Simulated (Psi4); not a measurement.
**C₂HF₃: energy and gradient calculation**

C₂HF₃, multiplicity 3, computed with B3LYP/6-31G*, UKS (Psi4 1.11).

The geometry is that of the parent species in another charge or spin state. The geometry comes from this level: PBE0-D4/def2-TZVP.

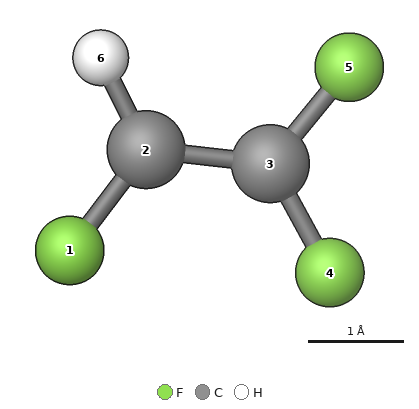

Fig. 1: The structure (ball-and-stick view, seen on its broad side; atoms are numbered from 1 in the order of the input). Bond lengths as drawn: C–C 1.32 Å, C–F 1.31 to 1.33 Å and C–H 1.08 Å.

The input (c2hf3.dat)
```
memory 1600 MB

molecule mol {
  0 3
  F     -0.886000    -0.775600     1.311900
  C     -0.353300     0.181600     0.553600
  C      0.342700    -0.121300    -0.526600
  F      0.577800    -1.334100    -0.955300
  F      0.885500     0.787000    -1.303100
  H     -0.524600     1.198400     0.873400
  symmetry c1
  no_reorient
  no_com
}

set basis 6-31G*
set reference uks
set puream true
set e_convergence 1e-09
set d_convergence 1e-08
set scf_type pk
set dft_radial_points 99
set dft_spherical_points 590
set maxiter 200

e, wfn = gradient("b3lyp", return_wfn=True)
oeprop(wfn, "MAYER_INDICES", "LOWDIN_CHARGES", "DIPOLE", title="B3LYP")
```

Launch command:
```bash
psi4 -i c2hf3.dat -o c2hf3.out -n 1
```

The program's output
```
Psi4 1.11 release

gradient() will perform analytic gradient computation.

   => Loading Basis Set <=

    Name: 6-31G*
    Role: ORBITAL
    Keyword: BASIS

         ---------------------------------------------------------
                                   SCF
                              UKS Reference
                        1 Threads,   1525 MiB Core
         ---------------------------------------------------------

  ==> Geometry <==

    Molecular point group: c1
    Full point group: C1

    Geometry (in Angstrom), charge = 0, multiplicity = 3:

       Center              X                  Y                   Z               Mass
    ------------   -----------------  -----------------  -----------------  -----------------
         F           -0.886000000000    -0.775600000000     1.311900000000    18.998403162730
         C           -0.353300000000     0.181600000000     0.553600000000    12.000000000000
         C            0.342700000000    -0.121300000000    -0.526600000000    12.000000000000
         F            0.577800000000    -1.334100000000    -0.955300000000    18.998403162730
         F            0.885500000000     0.787000000000    -1.303100000000    18.998403162730
         H           -0.524600000000     1.198400000000     0.873400000000     1.007825032230

  Running in c1 symmetry.

  Rotational constants: A =      0.30100  B =      0.12729  C =      0.08946 [cm^-1]
  Rotational constants: A =   9023.89564  B =   3816.10926  C =   2681.95164 [MHz]
  Nuclear repulsion =  173.973934715587177

  Charge       = 0
  Multiplicity = 3
  Electrons    = 40
  Nalpha       = 21
  Nbeta        = 19

  ==> Algorithm <==

  SCF Algorithm Type is PK.
  DIIS enabled.
  MOM disabled.
  Fractional occupation disabled.
  Guess Type is SAD.
  Energy threshold   = 1.00e-09
  Density threshold  = 1.00e-08
  Integral threshold = 1.00e-12

  ==> Primary Basis <==

  Basis Set: 6-31G*
    Blend: 6-31G*
    Number of shells: 32
    Number of basis functions: 72
    Number of Cartesian functions: 77
    Spherical Harmonics?: true
    Max angular momentum: 2

  ==> DFT Potential <==

   => LibXC <=

    Version 7.1.2

   => Composite Functional: B3LYP <=

    B3LYP Hyb-GGA Exchange-Correlation Functional

    Deriv               =              1
    GGA                 =           TRUE
    Meta                =          FALSE

    Exchange Hybrid     =           TRUE
    MP2 Hybrid          =          FALSE

   => Exchange Functionals <=

    0.0800   Slater exchange
    0.7200         Becke 88

   => Exact (HF) Exchange <=

    0.2000               HF

   => Correlation Functionals <=

    0.1900   Vosko, Wilk & Nusair (VWN5_RPA)
    0.8100   Lee, Yang & Parr

   => LibXC Density Thresholds  <==

    XC_HYB_GGA_XC_B3LYP:  1.00E-15

   => Molecular Quadrature <=

    Radial Scheme          =       TREUTLER
    Pruning Scheme         =           NONE
    Nuclear Scheme         =       TREUTLER

    Blocking Scheme        =         OCTREE
    BS radius alpha        =              1
    Pruning alpha          =              1
    Radial Points          =             99
    Spherical Points       =            590
    Total Points           =         331964
    Total Blocks           =           2458
    Max Points             =            256
    Max Functions          =             71
    Weights Tolerance      =       1.00E-15

  ==> Integral Setup <==

  Using in-core PK algorithm.
   Calculation information:
      Number of atoms:                   6
      Number of AO shells:              32
      Number of primitives:             79
      Number of atomic orbitals:        77
      Number of basis functions:        72

      Integral cutoff                 1.00e-12
      Number of threads:                 1

  Performing in-core PK
  Using 6909012 doubles for integral storage.
  We computed 127315 shell quartets total.
  Whereas there are 139656 unique shell quartets.

  ==> DiskJK: Disk-Based J/K Matrices <==

    J tasked:                  Yes
    K tasked:                  Yes
    wK tasked:                  No
    Memory [MiB]:              554
    Schwarz Cutoff:          1E-12

  Cached 100.0% of DFT collocation blocks in 0.577 [GiB].

  Minimum eigenvalue in the overlap matrix is 3.6948500388E-03.
  Reciprocal condition number of the overlap matrix is 8.9618320054E-04.
    Using symmetric orthogonalization.

  ==> Pre-Iterations <==

  SCF Guess: Superposition of Atomic Densities via on-the-fly atomic UHF (no occupation information).

   -------------------------
    Irrep   Nso     Nmo
   -------------------------
     A         72      72
   -------------------------
    Total      72      72
   -------------------------

  ==> Iterations <==

                        Total Energy        Delta E     RMS |[F,P]|

   @UKS iter SAD:  -376.03206376740820   -3.76032e+02   0.00000e+00
   @UKS iter   1:  -376.02783857439556    4.22519e-03   5.26158e-03 DIIS/ADIIS
   @UKS iter   2:  -376.05564726712464   -2.78087e-02   4.11155e-03 DIIS/ADIIS
   @UKS iter   3:  -376.09282242669605   -3.71752e-02   1.13717e-03 DIIS/ADIIS
   @UKS iter   4:  -376.09484105691195   -2.01863e-03   4.09735e-04 DIIS/ADIIS
   @UKS iter   5:  -376.09512753821826   -2.86481e-04   6.76213e-05 DIIS
   @UKS iter   6:  -376.09513794397117   -1.04058e-05   5.36561e-05 DIIS
   @UKS iter   7:  -376.09514350744104   -5.56347e-06   1.03063e-05 DIIS
   @UKS iter   8:  -376.09514384577398   -3.38333e-07   3.83145e-06 DIIS
   @UKS iter   9:  -376.09514388022518   -3.44512e-08   1.66445e-06 DIIS
   @UKS iter  10:  -376.09514388477459   -4.54941e-09   7.31768e-07 DIIS
   @UKS iter  11:  -376.09514388574991   -9.75319e-10   1.03604e-07 DIIS
   @UKS iter  12:  -376.09514388578032   -3.04112e-11   2.08325e-08 DIIS
   @UKS iter  13:  -376.09514388578231   -1.98952e-12   4.87573e-09 DIIS
  Energy and wave function converged.

  ==> Post-Iterations <==

   Electrons on quadrature grid:
      Nalpha   =   20.9999999104 ; deviation = -8.961e-08
      Nbeta    =   18.9999999046 ; deviation = -9.537e-08
      Ntotal   =   39.9999998150 ; deviation = -1.850e-07

   @Spin Contamination Metric:   5.855903374E-03
   @S^2 Expected:                2.000000000E+00
   @S^2 Observed:                2.005855903E+00
   @S   Expected:                1.000000000E+00
   @S   Observed:                1.000000000E+00

    Orbital Energies [Eh]
    ---------------------

    Alpha Occupied:

       1A    -24.735364     2A    -24.734840     3A    -24.731902
       4A    -10.314238     5A    -10.270843     6A     -1.290988
       7A     -1.251642     8A     -1.231013     9A     -0.814151
      10A     -0.646599    11A     -0.588106    12A     -0.579166
      13A     -0.548767    14A     -0.522270    15A     -0.490010
      16A     -0.455868    17A     -0.454022    18A     -0.422936
      19A     -0.401835    20A     -0.301418    21A     -0.077454

    Alpha Virtual:

      22A      0.071811    23A      0.117073    24A      0.160684
      25A      0.324500    26A      0.360633    27A      0.472144
      28A      0.498788    29A      0.547830    30A      0.559353
      31A      0.571515    32A      0.588917    33A      0.782514
      34A      0.867514    35A      0.971576    36A      1.132194
      37A      1.157244    38A      1.166890    39A      1.179214
      40A      1.249437    41A      1.263067    42A      1.327833
      43A      1.331520    44A      1.366607    45A      1.390982
      46A      1.396231    47A      1.511550    48A      1.588845
      49A      1.676447    50A      1.745233    51A      1.754550
      52A      1.809263    53A      1.829632    54A      1.832490
      55A      1.870040    56A      1.937349    57A      1.946910
      58A      2.008484    59A      2.039744    60A      2.046756
      61A      2.084355    62A      2.232836    63A      2.322634
      64A      2.328479    65A      2.506181    66A      2.545986
      67A      2.651058    68A      2.788954    69A      2.985377
      70A      3.045897    71A      3.141979    72A      3.274882

    Beta Occupied:

       1A    -24.731118     2A    -24.729541     3A    -24.727501
       4A    -10.297988     5A    -10.255979     6A     -1.279075
       7A     -1.239581     8A     -1.221898     9A     -0.773434
      10A     -0.628304    11A     -0.579949    12A     -0.568573
      13A     -0.515007    14A     -0.498928    15A     -0.450439
      16A     -0.449971    17A     -0.424715    18A     -0.419512
      19A     -0.393765

    Beta Virtual:

      20A     -0.140128    21A      0.085029    22A      0.101543
      23A      0.140021    24A      0.197312    25A      0.338674
      26A      0.386126    27A      0.512360    28A      0.531684
      29A      0.558495    30A      0.573571    31A      0.606278
      32A      0.631986    33A      0.795699    34A      0.875200
      35A      0.996411    36A      1.157981    37A      1.161677
      38A      1.171808    39A      1.208484    40A      1.265784
      41A      1.283553    42A      1.331845    43A      1.334068
      44A      1.393674    45A      1.401143    46A      1.420664
      47A      1.545591    48A      1.619649    49A      1.687302
      50A      1.757911    51A      1.759688    52A      1.817788
      53A      1.836654    54A      1.840125    55A      1.875948
      56A      1.949178    57A      1.964925    58A      2.019292
      59A      2.054354    60A      2.076828    61A      2.120214
      62A      2.243040    63A      2.356070    64A      2.376303
      65A      2.525783    66A      2.593633    67A      2.703397
      68A      2.797529    69A      2.993546    70A      3.058444
      71A      3.151834    72A      3.285236

    Final Occupation by Irrep:
              A
    DOCC [    19 ]
    SOCC [     2 ]
    NA   [    21 ]
    NB   [    19 ]

  @UKS Final Energy:  -376.09514388578231

   => Energetics <=

    Nuclear Repulsion Energy =            173.9739347155871769
    One-Electron Energy =                -866.3228704996063243
    Two-Electron Energy =                 350.7750236336498233
    DFT Exchange-Correlation Energy =     -34.5212317354129254
    Empirical Dispersion Energy =           0.0000000000000000
    VV10 Nonlocal Energy =                  0.0000000000000000
    Total Energy =                       -376.0951438857823064

  UHF NO Occupations:
  HONO-2 :   19  A 1.9987589
  HONO-1 :   20  A 1.0000000
  HONO-0 :   21  A 1.0000000
  LUNO+0 :   22  A 0.0012411
  LUNO+1 :   23  A 0.0006989
  LUNO+2 :   24  A 0.0004224
  LUNO+3 :   25  A 0.0002209

Computation Completed

Properties will be evaluated at   0.000000,   0.000000,   0.000000 [a0]

Properties computed using the SCF density matrix

 Multipole Moments:

 ------------------------------------------------------------------------------------
     Multipole            Electronic (a.u.)      Nuclear  (a.u.)        Total (a.u.)
 ------------------------------------------------------------------------------------

 L = 1.  Multiply by 2.5417464519 to convert [e a0] to [Debye]
 Dipole X            :         -8.8178544            8.7069131           -0.1109412
 Dipole Y            :         19.9508636          -19.5475160            0.4033476
 Dipole Z            :         14.3335499          -14.1410096            0.1925403
 Magnitude           :                                                    0.4605095

 ------------------------------------------------------------------------------------

	total time  =         19 seconds =       0.32 minutes

         ------------------------------------------------------------
                                   SCF GRAD
         ------------------------------------------------------------

  ==> Geometry <==

    Molecular point group: c1
    Full point group: C1

    Geometry (in Angstrom), charge = 0, multiplicity = 3:

       Center              X                  Y                   Z               Mass
    ------------   -----------------  -----------------  -----------------  -----------------
         F           -0.886000000000    -0.775600000000     1.311900000000    18.998403162730
         C           -0.353300000000     0.181600000000     0.553600000000    12.000000000000
         C            0.342700000000    -0.121300000000    -0.526600000000    12.000000000000
         F            0.577800000000    -1.334100000000    -0.955300000000    18.998403162730
         F            0.885500000000     0.787000000000    -1.303100000000    18.998403162730
         H           -0.524600000000     1.198400000000     0.873400000000     1.007825032230

  Nuclear repulsion =  173.973934715587177

  ==> Basis Set <==

  Basis Set: 6-31G*
    Blend: 6-31G*
    Number of shells: 32
    Number of basis functions: 72
    Number of Cartesian functions: 77
    Spherical Harmonics?: true
    Max angular momentum: 2

  ==> DirectJKGrad: Integral-Direct SCF Gradients <==

    Gradient:                    1
    J tasked:                  Yes
    K tasked:                  Yes
    wK tasked:                  No
    Integrals threads:           1
    Schwarz Cutoff:          1E-12

  ==> DFT Potential <==

   => LibXC <=

    Version 7.1.2

   => Composite Functional: B3LYP <=

    B3LYP Hyb-GGA Exchange-Correlation Functional

    Deriv               =              1
    GGA                 =           TRUE
    Meta                =          FALSE

    Exchange Hybrid     =           TRUE
    MP2 Hybrid          =          FALSE

   => Exchange Functionals <=

    0.0800   Slater exchange
    0.7200         Becke 88

   => Exact (HF) Exchange <=

    0.2000               HF

   => Correlation Functionals <=

    0.1900   Vosko, Wilk & Nusair (VWN5_RPA)
    0.8100   Lee, Yang & Parr

   => LibXC Density Thresholds  <==

    XC_HYB_GGA_XC_B3LYP:  1.00E-15

   => Molecular Quadrature <=

    Radial Scheme          =       TREUTLER
    Pruning Scheme         =           NONE
    Nuclear Scheme         =       TREUTLER

    Blocking Scheme        =         OCTREE
    BS radius alpha        =              1
    Pruning alpha          =              1
    Radial Points          =             99
    Spherical Points       =            590
    Total Points           =         331964
    Total Blocks           =           2458
    Max Points             =            256
    Max Functions          =             71
    Weights Tolerance      =       1.00E-15

  -Total Gradient:
     Atom            X                  Y                   Z
    ------   -----------------  -----------------  -----------------
       1       -0.000799378385     0.009507005273     0.001770003356
       2        0.110204482003    -0.071389531509    -0.172419367688
       3       -0.105611922345     0.056332896127     0.164542568351
       4        0.000322886731     0.031237536006     0.001299816435
       5       -0.005292043448    -0.026517958733     0.006541096717
       6        0.001171702669     0.000829364230    -0.001727646726

	total time  =          4 seconds =       0.07 minutes

Properties will be evaluated at   0.000000,   0.000000,   0.000000 [a0]

Properties computed using the B3LYP density matrix

 Multipole Moments:

 ------------------------------------------------------------------------------------
     Multipole            Electronic (a.u.)      Nuclear  (a.u.)        Total (a.u.)
 ------------------------------------------------------------------------------------

 L = 1.  Multiply by 2.5417464519 to convert [e a0] to [Debye]
 Dipole X            :         -8.8178544            8.7069131           -0.1109412
 Dipole Y            :         19.9508636          -19.5475160            0.4033476
 Dipole Z            :         14.3335499          -14.1410096            0.1925403
 Magnitude           :                                                    0.4605095

 ------------------------------------------------------------------------------------
  Lowdin Charges: (a.u.)
   Center  Symbol    Alpha    Beta     Spin     Total
       1     F     4.59994  4.45487  0.14507 -0.05482
       2     C     3.46907  2.59323  0.87584 -0.06229
       3     C     3.35717  2.58350  0.77367  0.05933
       4     F     4.58066  4.46042  0.12024 -0.04108
       5     F     4.58121  4.46504  0.11617 -0.04625
       6     H     0.41195  0.44294 -0.03099  0.14511

  Total alpha = 21.00000, Total beta = 19.00000, Total charge = -0.00000

  Mayer Bond Indices:

  Total Bond Index:
  Irrep: 1 Size: 6 x 6

                 1                   2                   3                   4                   5

    1     0.00000000000000     1.07147749354917     0.02800205803808     0.00750856258886     0.00936208924844
    2     1.07147749354917     0.00000000000000     0.87228405085492    -0.00333667365353     0.01721637372846
    3     0.02800205803808     0.87228405085492     0.00000000000000     1.08714612566828     1.06344161835678
    4     0.00750856258886    -0.00333667365353     1.08714612566828     0.00000000000000     0.02900113897351
    5     0.00936208924844     0.01721637372846     1.06344161835678     0.02900113897351     0.00000000000000
    6     0.00803926488643     0.91695497093289    -0.01347719897445     0.01079835137250     0.00323205981618

                 6

    1     0.00803926488643
    2     0.91695497093289
    3    -0.01347719897445
    4     0.01079835137250
    5     0.00323205981618
    6     0.00000000000000

  Alpha Contribution:
  Irrep: 1 Size: 6 x 6

                 1                   2                   3                   4                   5

    1     0.00000000000000     0.42850024898449     0.01182072869246     0.00172144349933     0.00310772115201
    2     0.42850024898449     0.00000000000000     0.39409515331512    -0.00289765522065     0.00681642139658
    3     0.01182072869246     0.39409515331512     0.00000000000000     0.46558123290394     0.45748062592909
    4     0.00172144349933    -0.00289765522065     0.46558123290394     0.00000000000000     0.00620884315796
    5     0.00310772115201     0.00681642139658     0.45748062592909     0.00620884315796     0.00000000000000
    6     0.00469753598579     0.44902039975410    -0.00714656145532     0.00579756324212     0.00146039265424

                 6

    1     0.00469753598579
    2     0.44902039975410
    3    -0.00714656145532
    4     0.00579756324212
    5     0.00146039265424
    6     0.00000000000000

  Beta Contribution:
  Irrep: 1 Size: 6 x 6

                 1                   2                   3                   4                   5

    1     0.00000000000000     0.64297724456467     0.01618132934562     0.00578711908954     0.00625436809642
    2     0.64297724456467     0.00000000000000     0.47818889753980    -0.00043901843288     0.01039995233188
    3     0.01618132934562     0.47818889753980     0.00000000000000     0.62156489276434     0.60596099242769
    4     0.00578711908954    -0.00043901843288     0.62156489276434     0.00000000000000     0.02279229581555
    5     0.00625436809642     0.01039995233188     0.60596099242769     0.02279229581555     0.00000000000000
    6     0.00334172890065     0.46793457117879    -0.00633063751912     0.00500078813038     0.00177166716194

                 6

    1     0.00334172890065
    2     0.46793457117879
    3    -0.00633063751912
    4     0.00500078813038
    5     0.00177166716194
    6     0.00000000000000

  Atomic Valences:

 #  #
 Irrep: 1
      1:    1.124389468310983
      2:    2.874596215411907
      3:    3.037396653943615
      4:    1.131117504949619
      5:    1.122253280123372
      6:    0.925547448033562

    Psi4 run time: 0:00:23.09
```

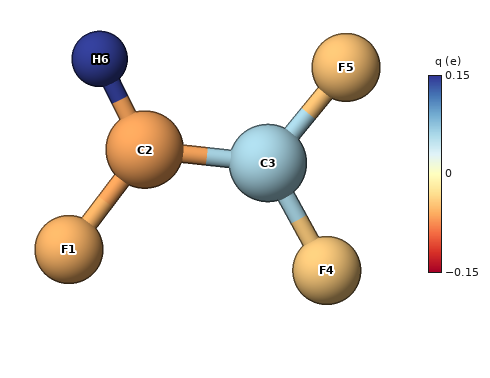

Fig. 2: Löwdin charges, as the colour of each atom (ball-and-stick view, seen on its broad side; atoms are numbered from 1 in the order of the input). By element: F −0.05 to −0.04, C −0.06 to +0.06 and H +0.15 e.

Summary

| quantity | value |
| --- | --- |
| outcome | converged |
| total energy | −376.095144 hartree |
| basis functions | 72 |
| largest force | 11.144 eV/Å |
| ⟨S²⟩ | 2.006 |
| dipole moment | 1.17 D |
| hardware | 1 thread of AMD EPYC (Zen 3), 16 GiB of memory available, shared host |
| wall time | 25 s |
| peak memory | 0.85 GiB |
